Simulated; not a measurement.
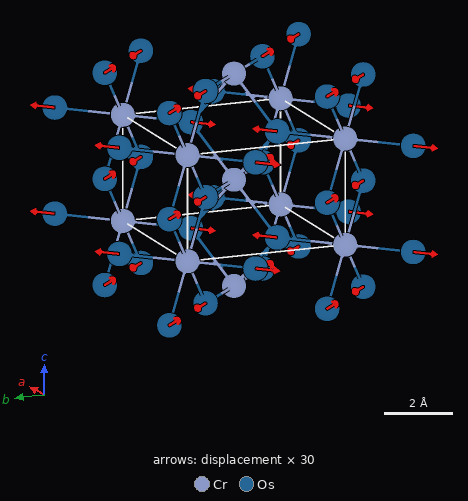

A relaxation of crystalline CrOs$_{2}$ (built on the rutile_136 type) (coarse preliminary run). The starting structure is drawn; red arrows show the displacements (the part carried along by the change of the cell is left out), 30 times their true length.

A ball-and-stick model of the cell of the calculation, seen from a free direction.

Case: rutile type (P4_2/mnm, No. 136).

Method: DFT PBE, scalar-relativistic, plane waves, PAW. Settings: plane-wave cutoff 420 eV; k-point mesh 4 × 4 × 6; occupations gaussian; smearing width 0.1 eV; no spin polarisation; cell and atoms relaxed; force threshold 0.04 eV/Å; at most 70 steps.

> What did the optimiser do to the structure, and how much energy did it gain?

The largest moves relative to the cell, 0.028 Å, are those of Os atoms. Cr stays in place. Cell: a = b 5.021 → 5.192 Å (+3.4 %), c 3.234 → 3.789 Å (+17.1 %). Volume +25.3 %. Some distances before and after: Cr–Os 2.124 → 2.353 Å, Cr–Os 2.173 → 2.275 Å, Os–Os 2.755 → 2.792 Å. Among the angles between lasting bonds that change: Cr–Os–Cr 99.1° → 107.2°, Os–Cr–Os 99.1° → 107.2°, Os–Cr–Os 80.9° → 72.8°. The space group stays P4_2/mnm (No. 136). After 7 accepted moves (10 points after the start) the energy has fallen by 758 meV per atom. Largest force component: 2.1 eV/Å at the start, 0.011 eV/Å at the end. The pressure goes from 79.34 to 0.03 GPa. The line search rejected the trial step at point 4 of the run. The SCF was repeated twice at an unchanged geometry on a basis and grid sized afresh for the cell, which shifted the energy by 12.5 meV per atom at most. Cost: 82 s on 1 thread of Arm Neoverse V1 (shared host), peak memory 0.42 GiB.
